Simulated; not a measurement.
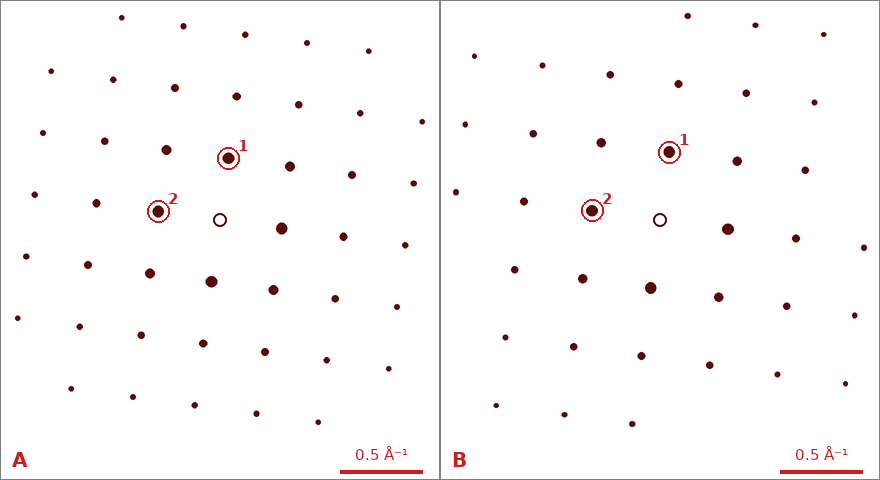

Kinematic electron diffraction patterns (300 kV, B = 0.5 Å², same scale) along [110] of the run's own cell, for the start and the end of one relaxation of YbSi2 with the program, DFT PBE, scalar-relativistic, plane waves, PAW. k mesh 14×14×14. The start is a generated model structure, and the relaxation ends in the nearest stationary point of its symmetry, not necessarily the ground state. Spot 1 is 0 0 -1 and spot 2 is -1 1 0 in both.

Start structure:

```yaml
crystal:
  lattice:
    - [-1.84753, 1.84753, 4.52191]
    - [1.84753, -1.84753, 4.52191]
    - [1.84753, 1.84753, -4.52191]
  atoms:
    - { symbol: Yb, position: [0.00000, 0.00000, 0.00000] }
    - { symbol: Si, position: [0.33530, 0.33530, 0.00000] }
    - { symbol: Si, position: [0.66470, 0.66470, 0.00000] }
```

Which pattern belongs to the start structure, and which to the relaxed one?

Answer. A is the start: its cell gives d(1) = 2.613 Å, d(2) = 2.613 Å and an angle of 90.0°. B is the relaxed structure, with d(1) = 2.375 Å (-9.1 %), d(2) = 2.375 Å (-9.1 %) and 90.0°.

What did the relaxation do to the structure and the energy?

Answer. The volume changed by -8.2 % to 18.89 Å³ an atom; with the mean shift removed, the atoms moved by up to 0.39 Å relative to the cell (Si most); the space group stayed I4/mmm (No. 139); the free energy fell by 360 meV an atom. Relaxed cell: a = 5.556 Å, b = 5.556 Å, c = 5.556 Å, α = 144.82°, β = 144.82°, γ = 50.61°.

The PBE cell relaxation behind this (3 atoms in its input) needed 2.3 min of wall time on 2 threads of Arm Neoverse V2, with a peak memory of 0.57 GiB. The command was `dft run input.yaml --threads 2 --pin off --max-ram 2662MiB --backend cpu --events-out ev --progress --plain --runs-dir out`. The host was shared, so the time is rough. The program was a development build.
